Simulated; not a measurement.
# Scatterers in a linear Ag chain, part 2 of 6

Wanted: T(E), conductance and thermopower of the chain with each of a few defects.

DFT PBE, plane waves, PAW; relaxation of a chain's period (the session's first sound run).

So far. Step 2 (Relaxation of atoms and period): The cell's length comes to 2.653 Å with no moment.

## (3) The wire at its relaxed period

This step: DFT PBE, plane waves, PAW; channels and complex bands of a perfect chain.

At the relaxed period the Bloch states of the perfect chain are found at each energy: those that move forward count the open channels, and those that decay describe how a disturbance dies away inside the wire itself. An energy step of 0.035 eV is under the 0.039 eV that the program asks for its thermal average at 300 K.

Input file input.yaml:

```yaml
crystal:
  lattice:
    - [7.5, 0.0, 0.0]
    - [0.0, 7.5, 0.0]
    - [0.0, 0.0, 2.6531019302]
  atoms:
    - { symbol: Ag, position: [0.5, 0.5, 0.0] }
kpoints:
  mp_grid: { grid: [1, 1, 31] }
scf:
  occupations: { method: fermi_dirac, width: 0.05 }
hamiltonian:
  xc: pbe
output:
  transmission:
    e_range: [-2, 2]
    de: 0.035
    kmesh: [1, 1]
    reduced_basis: true
    leads: [[0, 0]]
```

Launch:

```bash
$ dft run input.yaml --threads 4 --pin off --max-ram 8192MiB --backend cpu --events-out ev --progress --plain --runs-dir out
```

Numbers of over 12 decimals in the logs are rounded to 6 here.

Log:

```text
[...]
Crystal: 1 atoms, lattice volume = 149.237 Å³
Basis set: ecut = 420 eV, 3009 PW (Γ)
Bands: 14, of which v1, the nominal top of the filled ones, is band 10 counted from 1 (9 counted from 0)
Symmetry: 16 space group operations
[...]
k-points: 16 of 31
[...]
SCF iter   1: F=—  HF=-7589.215452 eV  |F-HF|=—  |Δ(HF+E_count)|=         —  Δρ=1.34e-3  dr2=2.99e-3  ethr=1.77e-3  ⟨swp⟩=5.1  Hψ=1117  notcnv=0
[...]
SCF iter   6: F=-7589.217812 eV  HF=-7589.217812 eV  |F-HF|=5.26e-10  |Δ(HF+E_count)|=   1.08e-7  Δρ=1.12e-6  dr2=1.60e-9  ethr=3.23e-10  ⟨swp⟩=2.9  Hψ=745  notcnv=0
SCF 1 converged in 6 iterations: F = -7589.217812 eV  dr2 = 1.60e-9
[...]
transmission: 4 of 24 steps passed
transmission: 8 of 24 steps passed
[...]
transmission: 24 of 24 steps passed
SCF converged after 6 iterations
Free energy (F): -7589.217812 eV
[...]
Internal energy: -7589.213889 eV  (E = F + TS)
E sigma→0 (E₀):  -7589.215850 eV
Entropy (-TS):   -0.003923 eV (-3.923 meV/atom)
Fermi energy:    -2.588345 eV
[...]
--- Band table (eV; the first three rows and the last of 16) ---
  k-point 0: bands = [... 6 lower, -5.4196, -4.5482, -4.5482, -3.7191, 0.7233, 0.7233, 2.0964, 3.2861]
  k-point 1: bands = [... 6 lower, -5.4164, -4.5714, -4.5714, -3.7028, 0.7575, 0.7575, 2.1176, 3.3075]
  k-point 2: bands = [... 6 lower, -5.4070, -4.6390, -4.6390, -3.6536, 0.8582, 0.8582, 2.1812, 3.3715]
  k-point 15: bands = [... 6 lower, -5.1014, -5.1009, -4.3548, 1.1918, 3.1656, 5.8015, 5.8015, 6.9879]
--- Transmission ---
  basis      : 497 plane waves across, 4 finite elements along
  points     : 1, standing for a mesh of 1 x 1
  filling    : by the input's occupations and mesh, since the crystals that have channels conduct as metals do. If one of these is a semiconductor, that mesh has misplaced its level
  energies   : 115 from -2.000000 to 1.990000 eV about the Fermi level, 0.035000 eV apart; the leads are filled to 0.000000 eV, and channels, transmission and decay are at -0.005000 eV
  crystal 0  : Ag1, at the sites [0, 0], period 2.6531 Å: whole cells are its period
    offset         : up to 0.0000 Å between an atom of the period and one for which it stands
    filled         : 29.0 meV over the level at which it is neutral
    channels       : 1.000000e0 a spin
    conductance    : 1.3774e14 S/m² at 300 K; may be off by some 0.0 % by where its bands' edges are placed, 0.0 % from the distance to neutral
```

Elapsed: 6.7 s, on 4 threads of Arm Neoverse V2, shared host; peak memory 0.44 GiB.

Numbers from this step:

- energy at zero smearing: -7589.2159 eV
- channels at the energy nearest the Fermi level, one spin: 1
- conductance of the lead as this run defines it: 1.0000 G₀
- band gap: 0 eV

The open channels of the lead, one spin by energy, zero at the Fermi level:

| energy (eV) | open channels of the lead, one spin |
| --- | --- |
| -2.0000 | 3 |
| -1.7550 | 0 |
| -1.5100 | 0 |
| -1.2650 | 0 |
| -0.9850 | 1 |
| -0.7400 | 1 |
| -0.4950 | 1 |
| -0.2500 | 1 |
| -0.0050 | 1 |
| 0.2400 | 1 |
| 0.4850 | 1 |
| 0.7650 | 1 |
| 1.0100 | 1 |
| 1.2550 | 1 |
| 1.5000 | 1 |
| 1.7450 | 1 |

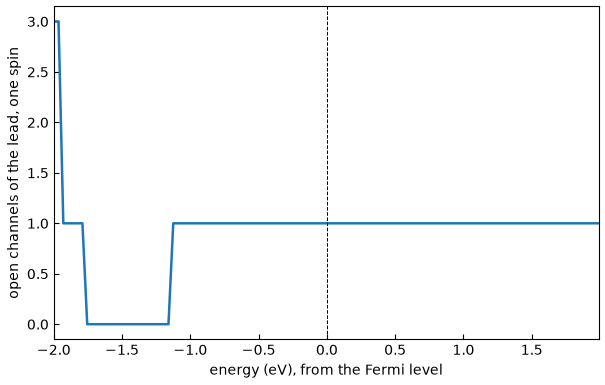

Open channels of the lead, one spin against energy.

The slowest values at each energy, most degenerate partners merged, listed up to 1.5 1/Å. Table of Im kz of the slowest decaying states by energy, zero at the Fermi level:

| energy (eV) | decay 1 (Å⁻¹) | decay 2 (Å⁻¹) | decay 3 (Å⁻¹) | decay 4 (Å⁻¹) |
| --- | --- | --- | --- | --- |
| -2.000 | 0.574 | 0.777 | 0.777 | 1.36 |
| -1.510 | 0.245 | 0.310 | 0.375 | 0.972 |
| -0.985 | 0.418 | 0.433 | 1.10 | 1.10 |
| -0.495 | 0.472 | 0.552 | 1.18 | 1.18 |
| -0.005 | 0.501 | 0.642 | 1.14 | 1.23 |
| 0.485 | 0.510 | 0.714 | 1.08 | 1.19 |
| 1.010 | 0.5 | 0.774 | 1.01 | 1.14 |
| 1.500 | 0.473 | 0.819 | 0.941 | 1.10 |

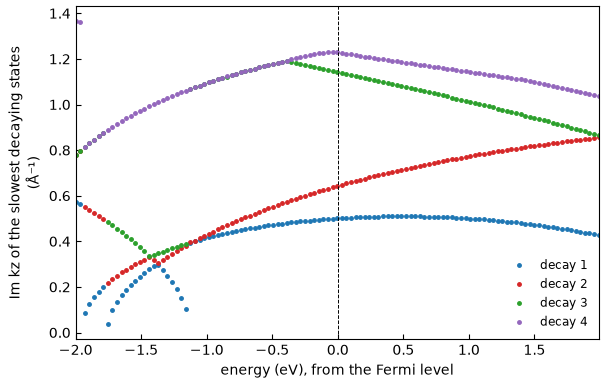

Im kz of the slowest decaying states against energy.

By hand: the program gives 1.3774 × 10^14 S/m² over the cell's cross-section of 56.25 Å² = 5.625 × 10^-19 m², so one cell conducts 7.748 × 10^-5 S. Divided by G0 = 2e²/h = 7.748 × 10^-5 S this is 1.000 G0, a resistance of 12.9 kΩ.

At the computed energy nearest the Fermi level there are 1 channel a spin, and the thermal average gives 1.000 G₀.

## (4) Relaxing the junction, 13 atoms, spin none, defect F placed at the side, top site

This step: DFT PBE, plane waves, PAW; relaxation of a junction in a chain, ends held.

System of this step: linear Ag chain, F placed at the side, top site. The cell holds 13 atoms: 12 Ag and 1 F. Cell: a = 7.500 Å, b = 7.500 Å, c = 31.837 Å, α = 90.0°, β = 90.0°, γ = 90.0°. Regions: held atoms, 7 atoms (7 Ag); free atoms, 6 atoms (5 Ag and 1 F). Vacuum lies along a and b. The structure's axis is c.

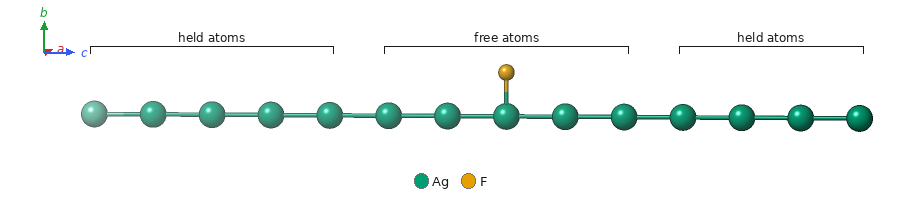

The cell of this step (silver teal, fluorine orange). Some periodic images of atoms are drawn too.

6 atoms at the defect are free to relax, while 7 stay where the perfect chain has them, so that the ends still repeat as a lead.

Input file input.yaml:

```yaml
crystal:
  lattice:
    - [7.5, 0.0, 0.0]
    - [0.0, 7.5, 0.0]
    - [0.0, 0.0, 31.8372231622]
  atoms:
    - { symbol: Ag, position: [0.5, 0.5, 0.0] }
    - { symbol: Ag, position: [0.5, 0.5, 0.083333333] }
    - { symbol: Ag, position: [0.5, 0.5, 0.166666667] }
    - { symbol: Ag, position: [0.5, 0.5, 0.25] }
    - { symbol: Ag, position: [0.5, 0.5, 0.333333333] }
    - { symbol: Ag, position: [0.5, 0.5, 0.416666667] }
    - { symbol: Ag, position: [0.5, 0.5, 0.5] }
    - { symbol: Ag, position: [0.5, 0.5, 0.583333333] }
    - { symbol: Ag, position: [0.5, 0.5, 0.666666667] }
    - { symbol: Ag, position: [0.5, 0.5, 0.75] }
    - { symbol: Ag, position: [0.5, 0.5, 0.833333333] }
    - { symbol: Ag, position: [0.5, 0.5, 0.916666667] }
    - { symbol: F, position: [0.5, 0.761253333, 0.5] }
kpoints:
  mp_grid: { grid: [1, 1, 2] }
scf:
  occupations: { method: fermi_dirac, width: 0.05 }
hamiltonian:
  xc: pbe
relax:
  constraints: [{ sites: [0, 1, 2, 3, 9, 10, 11] }]
  f_tol: 0.03
  max_steps: 40
```

Log:

```text
[...]
Crystal: 13 atoms, lattice volume = 1790.844 Å³
Basis set: ecut = 420 eV, 35075 PW (Γ), exchange–correlation on 108×108×432 points (8 copies of the dense FFT grid, shifted against one another)
Bands: 141, of which v1, the nominal top of the filled ones, is band 118 counted from 1 (117 counted from 0)
Symmetry: 4 space group operations
[...]
k-points: 2
[...]
SCF iter   1: F=—  HF=-91877.804187 eV  |F-HF|=—  |Δ(HF+E_count)|=         —  Δρ=1.85e-3  dr2=1.15e-1  ethr=1.77e-3  ⟨swp⟩=7.5  Hψ=1208  notcnv=0  defer=3
[...]
SCF iter   7: F=-91877.812230 eV  HF=-91877.812233 eV  |F-HF|=2.31e-6  |Δ(HF+E_count)|=   4.51e-6  Δρ=1.46e-5  dr2=9.42e-6  ethr=9.57e-9  ⟨swp⟩=3.0  Hψ=918  notcnv=0
SCF 1 converged in 7 iterations: F = -91877.812230 eV  dr2 = 9.42e-6
[...]
relax step   1: F+E_penalty+E_count = -91877.81223019 eV  Δ(F+E_penalty+E_count) = +0.000e0 eV  max|allowed force component| = 9.976e-1 eV/Å  Δτ_max = 0.0000 Å  (7 SCF iters, dr2 threshold 2.25e-5 eV, accepted)
[...]
SCF iter   5: F=-91877.869246 eV  HF=-91877.869231 eV  |F-HF|=1.45e-5  |Δ(HF+E_count)|=   2.91e-5  Δρ=3.55e-5  dr2=2.40e-5  ethr=2.65e-8  ⟨swp⟩=2.0  Hψ=931  notcnv=0
SCF 2 converged in 5 iterations: F = -91877.869246 eV  dr2 = 2.40e-5
[...]
relax step   2: F+E_penalty+E_count = -91877.86924575 eV  Δ(F+E_penalty+E_count) = -5.702e-2 eV  max|allowed force component| = 5.151e-1 eV/Å  Δτ_max = 0.0918 Å  (5 SCF iters, dr2 threshold 6.22e-5 eV, accepted)
SCF iter   1: F=—  HF=-91877.996072 eV  |F-HF|=—  |Δ(HF+E_count)|=         —  Δρ=2.77e-3  dr2=8.58e-2  ethr=3.39e-4  ⟨swp⟩=5.0  Hψ=637  notcnv=0  defer=24
[...]
SCF iter   6: F=-91877.976472 eV  HF=-91877.976471 eV  |F-HF|=1.06e-6  |Δ(HF+E_count)|=   2.52e-5  Δρ=2.26e-5  dr2=1.23e-5  ethr=7.06e-9  ⟨swp⟩=4.0  Hψ=899  notcnv=0
SCF 3 converged in 6 iterations: F = -91877.976472 eV  dr2 = 1.23e-5
relax step   3: F+E_penalty+E_count = -91877.97647221 eV  Δ(F+E_penalty+E_count) = -1.072e-1 eV  max|allowed force component| = 2.511e-1 eV/Å  Δτ_max = 0.1955 Å  (6 SCF iters, dr2 threshold 1.66e-5 eV, accepted)
[... from here on, the SCF cycles and remarks between the steps are left out ...]
relax step   4: F+E_penalty+E_count = -91878.11536980 eV  Δ(F+E_penalty+E_count) = -1.389e-1 eV  max|allowed force component| = 2.683e-1 eV/Å  Δτ_max = 0.1952 Å  (6 SCF iters, dr2 threshold 1.50e-5 eV, accepted)
relax step   5: F+E_penalty+E_count = -91878.25244017 eV  Δ(F+E_penalty+E_count) = -1.371e-1 eV  max|allowed force component| = 1.732e-1 eV/Å  Δτ_max = 0.1999 Å  (7 SCF iters, dr2 threshold 1.71e-5 eV, accepted)
relax step   6: F+E_penalty+E_count = -91878.34651967 eV  Δ(F+E_penalty+E_count) = -9.408e-2 eV  max|allowed force component| = 1.871e-1 eV/Å  Δτ_max = 0.2000 Å  (7 SCF iters, dr2 threshold 1.25e-5 eV, accepted)
relax step   7: F+E_penalty+E_count = -91878.43613760 eV  Δ(F+E_penalty+E_count) = -8.962e-2 eV  max|allowed force component| = 1.176e-1 eV/Å  Δτ_max = 0.1949 Å  (6 SCF iters, dr2 threshold 1.46e-5 eV, accepted)
relax step   8: F+E_penalty+E_count = -91878.47190117 eV  Δ(F+E_penalty+E_count) = -3.576e-2 eV  max|allowed force component| = 1.359e-1 eV/Å  Δτ_max = 0.1914 Å  (6 SCF iters, dr2 threshold 5.46e-6 eV, accepted)
relax step   9: F+E_penalty+E_count = -91878.47902643 eV  Δ(F+E_penalty+E_count) = -7.125e-3 eV  max|allowed force component| = 1.419e-1 eV/Å  Δτ_max = 0.1851 Å  (6 SCF iters, dr2 threshold 7.30e-6 eV, accepted)
relax step  10: F+E_penalty+E_count = -91878.48664230 eV  Δ(F+E_penalty+E_count) = -7.616e-3 eV  max|allowed force component| = 2.488e-2 eV/Å  Δτ_max = 0.0930 Å  (5 SCF iters, dr2 threshold 2.01e-5 eV, accepted)
relax step  11: F+E_penalty+E_count = -91878.48664431 eV  Δ(F+E_penalty+E_count) = -2.010e-6 eV  max|allowed force component| = 2.509e-2 eV/Å  Δτ_max = 0.0000 Å  (5 SCF iters, accepted)
relax step  12: F+E_penalty+E_count = -91878.48815206 eV  Δ(F+E_penalty+E_count) = -1.508e-3 eV  max|allowed force component| = 1.376e-2 eV/Å  Δτ_max = 0.0735 Å  (7 SCF iters, accepted)
SCF iter   1: F=—  HF=-91878.494978 eV  |F-HF|=—  |Δ(HF+E_count)|=         —  Δρ=1.49e-3  dr2=2.65e-2  ethr=1.03e-4  ⟨swp⟩=5.0  Hψ=756  notcnv=0  defer=24
[...]
SCF iter   7: F=-91878.489008 eV  HF=-91878.489008 eV  |F-HF|=1.43e-7  |Δ(HF+E_count)|=   2.63e-7  Δρ=2.40e-6  dr2=8.67e-8  ethr=4.26e-11  ⟨swp⟩=3.0  Hψ=1168  notcnv=0
SCF 13 converged in 7 iterations: F = -91878.489008 eV  dr2 = 8.67e-8
relax step  13: F+E_penalty+E_count = -91878.48900801 eV  Δ(F+E_penalty+E_count) = -8.559e-4 eV  max|allowed force component| = 1.151e-2 eV/Å  Δτ_max = 0.1007 Å  (7 SCF iters, accepted)
SCF converged after 7 iterations
Free energy (F): -91878.489008 eV
[...]
Internal energy: -91878.458520 eV  (E = F + TS)
E sigma→0 (E₀):  -91878.473764 eV
Entropy (-TS):   -0.030488 eV (-2.345 meV/atom)
Fermi energy:    -2.508021 eV
[...]
--- Forces (eV/Å), atoms counted from 1 ---
  atom   1  Ag     0.00000000     0.00038538     0.00000000
  atom   2  Ag     0.00000000    -0.00000472    -0.02531185
  atom   3  Ag     0.00000000    -0.00604445     0.08386060
  atom   4  Ag     0.00000000     0.00474120     0.49053374
  atom   5  Ag     0.00000000    -0.00037467    -0.01151393
  atom   6  Ag     0.00000000     0.00857738     0.00128953
  atom   7  Ag     0.00000000    -0.01077233     0.00000000
  atom   8  Ag     0.00000000     0.00857738    -0.00128953
  atom   9  Ag     0.00000000    -0.00037467     0.01151393
  atom  10  Ag     0.00000000     0.00474120    -0.49053374
  atom  11  Ag     0.00000000    -0.00604445    -0.08386060
  atom  12  Ag     0.00000000    -0.00000472     0.02531185
  atom  13  F      0.00000000    -0.00329683     0.00000000
  max |Σ_I F_I| component: 1.06e-4 eV/Å
--- Relaxed structure (13 steps of the walk, 13 accepted, 0 SCFs on fresh bases) ---
  F+E_penalty+E_count = -91878.48900801 eV   max|allowed force component| = 1.151e-2 eV/Å
  atoms:
    - { symbol: Ag, position: [0.5, 0.5, 0.0] }
    - { symbol: Ag, position: [0.5, 0.5, 0.083333333] }
    - { symbol: Ag, position: [0.5, 0.5, 0.166666667] }
    - { symbol: Ag, position: [0.5, 0.5, 0.250000] }
    - { symbol: Ag, position: [0.5, 0.483423, 0.342857] }
    - { symbol: Ag, position: [0.5, 0.542605, 0.428259] }
    - { symbol: Ag, position: [0.5, 0.312225, 0.500000] }
    - { symbol: Ag, position: [0.5, 0.542605, 0.571741] }
    - { symbol: Ag, position: [0.5, 0.483423, 0.657143] }
    - { symbol: Ag, position: [0.5, 0.5, 0.750000] }
    - { symbol: Ag, position: [0.5, 0.5, 0.833333] }
    - { symbol: Ag, position: [0.5, 0.5, 0.916666667] }
    - { symbol: F, position: [0.5, 0.617431, 0.500000] }
```

Run time: 70 s. Hardware: 4 threads; peak memory 2.4 GiB.

This run has no spin polarisation although its electron count is odd.

The steps of the relaxation:

| step | energy less that of the first step (eV) | largest force component (eV/Å) |
| --- | --- | --- |
| 1 | 0.0000 | 0.9976 |
| 2 | -0.0570 | 0.5151 |
| 3 | -0.1642 | 0.2511 |
| 4 | -0.3031 | 0.2683 |
| 5 | -0.4402 | 0.1732 |
| 6 | -0.5343 | 0.1871 |
| 7 | -0.6239 | 0.1176 |
| 8 | -0.6597 | 0.1359 |
| 9 | -0.6668 | 0.1419 |
| 10 | -0.6744 | 0.0249 |
| 11 | -0.6744 | 0.0251 |
| 12 | -0.6759 | 0.0138 |
| 13 | -0.6768 | 0.0115 |

The run keeps the 4 symmetry operations that it works with, so distortions that break them were not tested.

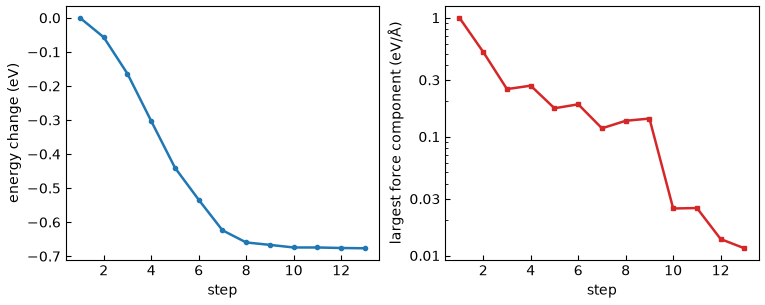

Energy and largest force along the relaxation.

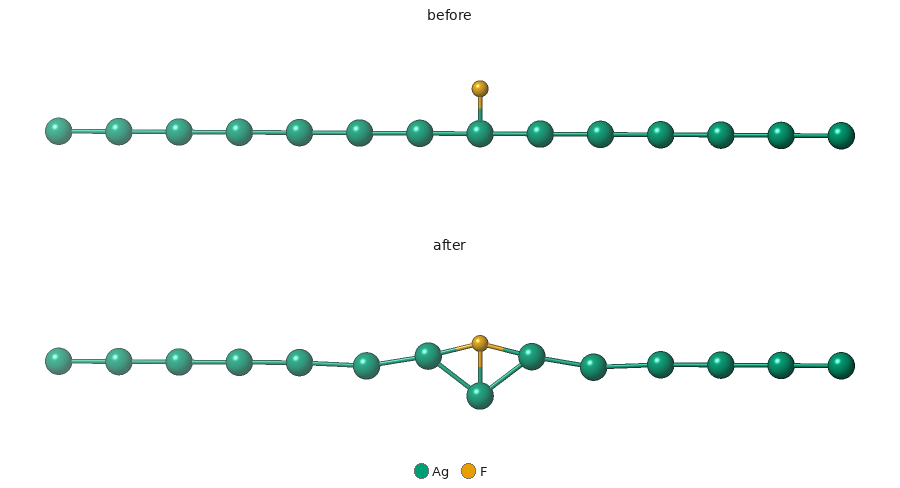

Before and after, at one scale.

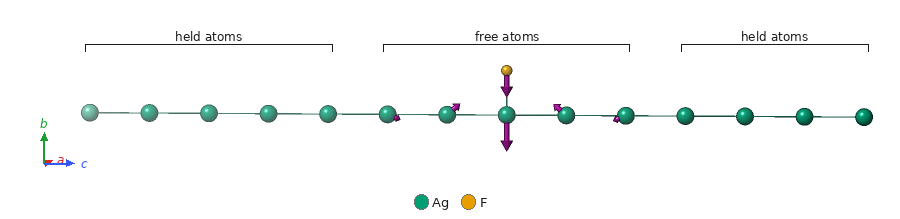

Displacements in the relaxation, scaled; the longest in the cell stands for 1.41 Å. Some periodic images of atoms are drawn too.

The atoms that moved most (Å):

| atom | dx | dy | dz | length |
| --- | --- | --- | --- | --- |
| Ag7 | 0.000 | -1.408 | 0.000 | 1.408 |
| F13 | 0.000 | -1.079 | 0.000 | 1.079 |
| Ag6 | 0.000 | 0.320 | 0.369 | 0.488 |
| Ag8 | 0.000 | 0.320 | -0.369 | 0.488 |
| Ag9 | 0.000 | -0.124 | -0.303 | 0.328 |
| Ag5 | 0.000 | -0.124 | 0.303 | 0.328 |

This step gave:

```yaml
energy_at_zero_smearing: -91878.4738 eV
```

The largest force component on a free atom ends at 0.012 eV/Å, under the limit of 0.03. F ends nearest to Ag at 2.29 Å, Ag at 2.35 Å and Ag at 2.35 Å. 3 atoms of the wire itself, hydrogen apart, moved by over 0.45 Å, up to 1.41 Å.

[end of part 2 of 6]

[Logs are printed without paths, hosts, clocks, repeated set-up lines and the standing remarks that a program may print on its own settings, such as how far it seeks lower states.]

[Hosts, paths, dates, database ids (printed as entryN), source tags and the programs' standing remarks are cut or masked in the printed files.]
